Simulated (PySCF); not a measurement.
# C3H7FGeSi: runs on many settings, part 2 of 2

PySCF 2.14.0. Atoms count from 0.

## 4. TDDFT and polarisability: mPW1PW91/def2-TZVP

What the job is given:

```
{"job": {"kind": "uv", "xc": "mPW1PW91", "basis": "def2-TZVP", "nstates": 12, "ntriplets": 5, "tda": true, "scf": {"aux": "def2-universal-jkfit"}}, "charge": 0, "multiplicity": 1}
C      2.845964     0.533967     0.643555
C      1.981506    -0.011567     0.009847
Si     0.651349    -0.843369    -0.974120
C     -0.899175     0.267743    -0.867297
Ge    -1.625830     0.389003     0.953162
F     -2.031964    -1.259128     1.404852
H      3.604088     1.008207     1.199032
H      1.075022    -0.894425    -2.382166
H      0.391273    -2.177026    -0.428881
H     -1.679192    -0.134265    -1.514654
H     -0.669272     1.270380    -1.224143
H     -0.679734     0.780645     2.057190
H     -2.968423     1.070322     1.105894
```

With the program's defaults for keys left out, this is: TDA mPW1PW91/def2-TZVP, vertical, gas phase, core orbitals frozen in the response.

The program printed:

```text
final grid: 107800 points
cycle   1  E = -2584.9323452362  dE = -2.301e-01  |g| = 9.812e-01  |ddm| = 3.031e+00
cycle   2  E = -2584.7465332123  dE =  1.858e-01  |g| = 1.510e+00  |ddm| = 1.435e+00
cycle   3  E = -2585.0631829213  dE = -3.166e-01  |g| = 2.014e-01  |ddm| = 9.725e-01
cycle   4  E = -2585.0693630069  dE = -6.180e-03  |g| = 4.728e-02  |ddm| = 1.413e-01
cycle   5  E = -2585.0695510700  dE = -1.881e-04  |g| = 2.968e-02  |ddm| = 3.978e-02
cycle   6  E = -2585.0697629174  dE = -2.118e-04  |g| = 5.664e-03  |ddm| = 1.735e-02
cycle   7  E = -2585.0697699259  dE = -7.009e-06  |g| = 1.965e-03  |ddm| = 4.834e-03
cycle   8  E = -2585.0697709329  dE = -1.007e-06  |g| = 3.233e-04  |ddm| = 1.647e-03
cycle   9  E = -2585.0697709543  dE = -2.138e-08  |g| = 1.009e-04  |ddm| = 3.273e-04
cycle  10  E = -2585.0697709563  dE = -2.075e-09  |g| = 2.678e-05  |ddm| = 8.344e-05
cycle  11  E = -2585.0697709565  dE = -1.583e-10  |g| = 6.498e-06  |ddm| = 2.524e-05
converged SCF energy = -2585.0697709565

Static polarisability (au): isotropic 84.682, principal 67.358 87.444 99.243

Singlet excitations
state   eV       nm        f      main configurations
  1   6.1349    202.1   0.00003   H-1->L 0.61, H->L+1 0.16
  2   6.3472    195.3   0.00617   H->L 0.47, H-1->L+1 0.35, H-1->L+2 0.10
  3   6.3643    194.8   0.00268   H->L+1 0.49, H-1->L 0.26, H->L+2 0.15
  4   7.3170    169.4   0.08054   H->L+2 0.54, H->L+1 0.17
  5   7.4893    165.5   0.04631   H-1->L+2 0.33, H-1->L+1 0.25, H-2->L 0.17
  6   7.5193    164.9   0.03607   H-2->L 0.48, H-1->L+2 0.28
  7   7.7090    160.8   0.04031   H-2->L+1 0.64, H->L+2 0.16, H-2->L+2 0.10
  8   7.8297    158.4   0.00377   H-3->L+1 0.36, H-3->L+2 0.27, H-2->L+2 0.22
  9   7.8715    157.5   0.00332   H-2->L+2 0.50, H-3->L+1 0.15, H-3->L+2 0.12
 10   8.0209    154.6   0.03529   H-3->L 0.82
 11   8.1666    151.8   0.11745   H->L+3 0.47, H-2->L 0.12, H->L 0.08
 12   8.3159    149.1   0.00620   H-1->L+3 0.48, H->L+3 0.14, H-3->L+1 0.10

Triplet excitations (Tamm-Dancoff, eV): 4.9396 5.4110 5.4141 6.1412 6.8937
```

It took 40 s on 1 thread of Intel Xeon Platinum 8488C, shared host; peak memory 1 GiB.

Key values: HOMO -8.33 eV, LUMO -0.30 eV; lowest singlet 6.13 eV.

## 5. J couplings: PBE0/cc-pVDZ

Settings changed since step 4:

```diff
@@ -1,2 +1,2 @@
-{"job": {"kind": "uv", "xc": "mPW1PW91", "basis": "def2-TZVP", "nstates": 12, "ntriplets": 5, "tda": true, "scf": {"aux": "def2-universal-jkfit"}}, "charge": 0, "multiplicity": 1}
+{"job": {"kind": "j", "xc": "PBE0", "basis": "cc-pVDZ", "scf": {"aux": "sto-3g", "max_cycle": 67}}, "charge": 0, "multiplicity": 1}
 C      2.845964     0.533967     0.643555
```

With the program's defaults for keys left out, this is: PBE0/cc-pVDZ indirect spin-spin coupling, non-relativistic, gas phase.

The program printed:

```text
final grid: 107800 points
cycle   1  E = -2587.1488045768  dE = -5.482e-01  |g| = 5.263e-01  |ddm| = 7.068e+00
cycle   2  E = -2587.1628519800  dE = -1.405e-02  |g| = 5.782e-01  |ddm| = 2.149e+00
cycle   3  E = -2587.2321505806  dE = -6.930e-02  |g| = 9.620e-02  |ddm| = 9.613e-01
cycle   4  E = -2587.2341944213  dE = -2.044e-03  |g| = 3.201e-02  |ddm| = 2.415e-01
cycle   5  E = -2587.2344774109  dE = -2.830e-04  |g| = 7.987e-03  |ddm| = 9.681e-02
cycle   6  E = -2587.2344862376  dE = -8.827e-06  |g| = 5.727e-03  |ddm| = 1.764e-02
cycle   7  E = -2587.2344954720  dE = -9.234e-06  |g| = 8.621e-04  |ddm| = 7.900e-03
cycle   8  E = -2587.2344957054  dE = -2.334e-07  |g| = 2.187e-04  |ddm| = 1.899e-03
cycle   9  E = -2587.2344957235  dE = -1.815e-08  |g| = 6.981e-05  |ddm| = 5.950e-04
cycle  10  E = -2587.2344957265  dE = -3.007e-09  |g| = 2.961e-05  |ddm| = 1.837e-04
cycle  11  E = -2587.2344957273  dE = -7.740e-10  |g| = 1.155e-05  |ddm| = 8.842e-05
converged SCF energy = -2587.2344957273

Indirect spin-spin couplings (Hz)
  i      j    bonds     total        FC       PSO       DSO        SD
  0 C    1 C    1     82.589    77.754     4.739     0.096         -
  0 C    2 Si   2     -9.503    -8.221    -0.879     0.066    -0.469
  0 C    3 C    3      1.203     1.252    -0.024    -0.026         -
  0 C    6 H    1    190.624   192.283    -2.029     0.370         -
  0 C    7 H    3      2.674     2.646     0.335    -0.307         -
  0 C    8 H    3      2.328     2.287     0.335    -0.294         -
  0 C    9 H    4      0.853     0.961     0.214    -0.323         -
  0 C   11 H    5      0.245     0.085    -0.102     0.262         -
  0 C   12 H    5     -0.285     0.023     0.081    -0.389         -
  1 C    2 Si   1    -61.593   -62.523     1.457    -0.116    -0.411
  1 C    3 C    2      3.612     3.581    -0.021     0.052         -
  1 C    6 H    2     16.077    13.387     3.875    -1.185         -
  1 C    7 H    2      5.548     5.719    -0.047    -0.124         -
  1 C    8 H    2      4.207     4.367    -0.057    -0.104         -
  1 C    9 H    3      4.932     5.097     0.131    -0.296         -
  1 C   10 H    3     -0.167    -0.318    -0.027     0.178         -
  1 C   11 H    4      0.287     0.010    -0.090     0.367         -
  1 C   12 H    4     -0.575    -0.151     0.074    -0.497         -
  2 Si   3 C    1    -44.806   -45.007     1.260    -0.138    -0.921
  2 Si   5 F    3      0.381     0.275     0.161    -0.036    -0.019
  2 Si   6 H    3     -4.316    -4.271    -0.245     0.269    -0.068
  2 Si   7 H    1   -210.507  -210.945     0.841    -0.178    -0.226
  2 Si   8 H    1   -217.616  -218.024     0.889    -0.243    -0.238
  2 Si   9 H    2      2.389     2.350     0.191    -0.016    -0.137
  2 Si  10 H    2      2.139     2.060     0.192    -0.002    -0.110
  2 Si  11 H    3      0.162     0.080    -0.001     0.056     0.027
  2 Si  12 H    3     -6.422    -6.835    -0.107     0.530    -0.009
  3 C    5 F    2      5.240     5.632    -1.050    -0.239     0.897
  3 C    6 H    4     -0.511    -0.441     0.100    -0.170         -
  3 C    7 H    2      3.239     3.257     0.024    -0.041         -
  3 C    8 H    2      6.156     6.206     0.008    -0.058         -
  3 C    9 H    1    118.111   116.179     0.713     1.219         -
  3 C   10 H    1    118.350   116.399     0.762     1.189         -
  3 C   11 H    2      7.461     8.222     0.008    -0.769         -
  3 C   12 H    2      3.603     4.342     0.015    -0.754         -
  5 F    6 H    6     -0.363     0.002     0.331    -0.678    -0.019
  5 F    7 H    4     -0.760    -0.089     0.375    -1.015    -0.031
  5 F    8 H    4      1.509     0.433    -0.315     1.367     0.024
  5 F    9 H    3     -0.946    -1.158     0.498    -0.155    -0.131
  5 F   10 H    3      5.334     8.286    -0.141    -2.756    -0.055
  5 F   11 H    2     18.404    20.690     0.712    -1.990    -1.008
  5 F   12 H    2     20.646    22.909     0.756    -1.972    -1.047
  6 H    7 H    4     -1.160    -0.681     0.690    -1.169         -
  6 H    8 H    4     -1.112    -0.652     0.673    -1.134         -
  6 H    9 H    5     -0.611    -0.110     0.655    -1.155         -
  6 H   11 H    6      0.519    -0.051     0.033     0.536         -
  6 H   12 H    6     -0.911    -0.013     0.336    -1.233         -
  7 H    8 H    2      9.673    11.216     0.716    -2.259         -
  7 H    9 H    3      0.547     0.339     0.189     0.019         -
  7 H   10 H    3      0.312     0.150     0.226    -0.065         -
  7 H   11 H    4     -1.289    -0.247     0.452    -1.495         -
  7 H   12 H    4      1.278     2.618     0.483    -1.823         -
  8 H    9 H    3     -0.672    -0.730     0.281    -0.223         -
  8 H   10 H    3      7.035     8.247     0.955    -2.167         -
  8 H   11 H    4     -0.291     0.043     0.144    -0.478         -
  8 H   12 H    4     -2.120    -0.204     0.473    -2.388         -
  9 H   10 H    2     -8.138    -9.154     2.165    -1.149         -
  9 H   11 H    3      5.548     8.934     0.945    -4.331         -
  9 H   12 H    3     -0.187     0.499     0.223    -0.908         -
 10 H   11 H    3     -2.239    -1.007     0.360    -1.592         -
 10 H   12 H    3     -1.692    -0.613     0.333    -1.412         -
 11 H   12 H    2      9.395    13.723     0.714    -5.043         -
```

It took 15 s on 1 thread of Intel Xeon Platinum 8488C, shared host; peak memory 0.64 GiB.

The run ended normally, but its values are not to be used for the molecule: the fitting basis sto-3g is not made for Coulomb and exchange fitting here. Its HOMO lies at -7.78 eV, against -8.06 eV in step 3 (B3LYP/pcSseg-1), a different level, so the two don't compare directly.

## 6. Shielding tensors: HF/def2-SVPD

Settings changed since step 5:

```diff
@@ -1,2 +1,2 @@
-{"job": {"kind": "j", "xc": "PBE0", "basis": "cc-pVDZ", "scf": {"aux": "sto-3g", "max_cycle": 67}}, "charge": 0, "multiplicity": 1}
+{"job": {"kind": "nmr", "xc": "HF", "basis": "def2-SVPD", "pop": true, "scf": {"conv": 1e-11}}, "charge": 0, "multiplicity": 1}
 C      2.845964     0.533967     0.643555
```

Method: GIAO HF/def2-SVPD NMR shielding, non-relativistic, gas phase.

The program printed:

```text
final grid: 107800 points
cycle   1  E = -2580.7903232668  dE = -2.395e-01  |g| = 6.157e-01  |ddm| = 5.612e+00
cycle   2  E = -2580.8740330634  dE = -8.371e-02  |g| = 3.715e-01  |ddm| = 1.630e+00
cycle   3  E = -2580.8964079341  dE = -2.237e-02  |g| = 6.914e-02  |ddm| = 4.428e-01
cycle   4  E = -2580.8981213400  dE = -1.713e-03  |g| = 9.769e-03  |ddm| = 3.704e-01
cycle   5  E = -2580.8981641868  dE = -4.285e-05  |g| = 3.119e-03  |ddm| = 6.155e-02
cycle   6  E = -2580.8981672895  dE = -3.103e-06  |g| = 1.085e-03  |ddm| = 9.218e-03
cycle   7  E = -2580.8981677960  dE = -5.065e-07  |g| = 3.374e-04  |ddm| = 3.316e-03
cycle   8  E = -2580.8981678525  dE = -5.647e-08  |g| = 1.562e-04  |ddm| = 1.042e-03
cycle   9  E = -2580.8981678634  dE = -1.095e-08  |g| = 4.651e-05  |ddm| = 5.389e-04
cycle  10  E = -2580.8981678655  dE = -2.023e-09  |g| = 2.297e-05  |ddm| = 1.127e-04
cycle  11  E = -2580.8981678663  dE = -8.013e-10  |g| = 1.198e-05  |ddm| = 6.369e-05
cycle  12  E = -2580.8981678665  dE = -2.756e-10  |g| = 4.924e-06  |ddm| = 4.530e-05
cycle  13  E = -2580.8981678666  dE = -2.365e-11  |g| = 1.456e-06  |ddm| = 1.873e-05
cycle  14  E = -2580.8981678666  dE = -3.001e-11  |g| = 4.508e-07  |ddm| = 5.642e-06
cycle  15  E = -2580.8981678666  dE =  4.547e-12  |g| = 1.262e-07  |ddm| = 1.708e-06
converged SCF energy = -2580.8981678666

GIAO shielding tensors (ppm)
atom      isotropic    diamagn.    paramagn.     s11        s22        s33       span
  0 C      102.423     251.734    -149.311     27.349     29.925    249.996    222.647
  1 C      119.532     252.713    -133.181     29.261     33.465    295.871    266.610
  2 Si     506.731     877.438    -370.707    492.030    500.770    527.393     35.362
  3 C      203.896     252.697     -48.801    194.289    202.000    215.399     21.110
  4 Ge    1611.744    2740.599   -1128.855   1511.265   1613.387   1710.579    199.314
  5 F      456.005     480.045     -24.041    418.030    464.371    485.613     67.583
  6 H       30.067      37.550      -7.482     24.770     25.085     40.347     15.577
  7 H       27.758      27.744       0.014     23.833     25.818     33.623      9.790
  8 H       27.768      28.710      -0.942     24.312     26.338     32.653      8.341
  9 H       31.975      30.479       1.496     26.402     29.096     40.428     14.026
 10 H       32.501      30.266       2.234     27.506     28.968     41.028     13.522
 11 H       26.949      28.256      -1.307     21.101     22.458     37.289     16.187
 12 H       26.985      26.773       0.212     20.344     22.044     38.568     18.224
```

It took 15 s on 1 thread of Intel Xeon Platinum 8488C, shared host; peak memory 0.96 GiB.

Key values: δ C0 96.8, C1 79.7, C3 -4.7, Si2 -76.8, H11 5.40, H7 4.61 ppm (means over like atoms).

## 7. Side by side: electronic excitations

Excitations and ground-state properties, with basis size and wall time:

```tsv
run	lowest singlet (eV)	brightest (eV)	f	gap (eV)	α (Å³)	μ (D)	functions	time
X3LYP/aug-pcSseg-1	6.08	6.08	0.000	7.50	13.33	2.74	250	64 s
mPW1PW91/def2-TZVP	6.13	8.17	0.117	8.03	12.55	2.72	251	40 s
```

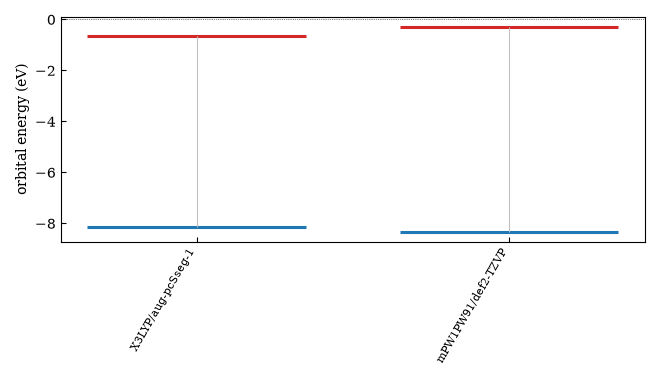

HOMO (blue) and LUMO (red) run by run.

## 8. Run by run: NMR shifts

Shifts (ppm) of some atoms, chosen among heavy atoms and hydrogens apart, means over like atoms, with basis size and wall time:

```tsv
run	C0	C1	C3	H11	H6	Si2	F5	functions	time
B3LYP/pcSseg-1	102.8	85.3	2.1	5.78	1.89	-71.6	-255.8	168	39 s
HF/def2-SVPD	96.8	79.7	-4.7	5.40	2.30	-76.8	-191.1	201	15 s
```

## 9. Outcome

What follows sums up all 2 parts.

| quantity | value |
| --- | --- |
| lowest singlet (X3LYP/aug-pcSseg-1) | 6.08 eV (204 nm), f = 0.000 |
| lowest triplet | 5.07 eV |
| potential on the surface of density 0.002 e/bohr³, 1st and 99th percentile | -1.45 V and 1.69 V |
| 13C shifts against TMS (B3LYP/pcSseg-1) | 102.8, 85.3, 2.1 ppm |
| 1H shifts against TMS (B3LYP/pcSseg-1, means over atoms taken as alike) | 5.78, 4.68, 1.89, 0.37 ppm |
| 29Si shifts against TMS (B3LYP/pcSseg-1) | -71.6 ppm |
| 19F shifts against CFCl3 (B3LYP/pcSseg-1) | -255.8 ppm |
| shieldings of Ge (B3LYP/pcSseg-1) | Ge4 1257.5 ppm |
| range of the lowest singlet | 6.08 to 6.13 eV |
| range of the shift of F5 | -255.8 to -191.1 ppm |
| property runs in this session | 5, of which 0 failed and 1 gave unsound results |

In words: Single values in the summary come from the first sound run of each kind (X3LYP/aug-pcSseg-1; B3LYP/pcSseg-1), which need not be the best level. The lowest singlet, at 6.08 eV, is HOMO−1→LUMO 0.56, HOMO−1→LUMO+5 0.08 and is dark. The lowest triplet lies 1.01 eV below the lowest singlet. At X3LYP/aug-pcSseg-1, counted by nearest atom on the grid, the HOMO lies on C0, C1 about 35 % each; C3 9 %, the LUMO on H9, H10 about 15 % each; C0, C1 about 12 % each. At B3LYP/pcSseg-1: The widest tensor belongs to Ge4: span 324 ppm, with a paramagnetic part of -1497 ppm. The lowest singlet runs from 6.08 eV (X3LYP/aug-pcSseg-1) to 6.13 eV (mPW1PW91/def2-TZVP), while the orbital gap spans 7.50 to 8.03 eV. The lowest state need not be the same one in every run. The runs solved for a few states only, so the brightest column depends on that window. Among the atoms with a shift in every run: In ppm, F5 moves most: its shift spreads over 64.8 ppm, from -255.8 (B3LYP/pcSseg-1) to -191.1 (HF/def2-SVPD). Spin-orbit coupling is left out, which matters for shieldings and couplings at and beside the heavy atoms.
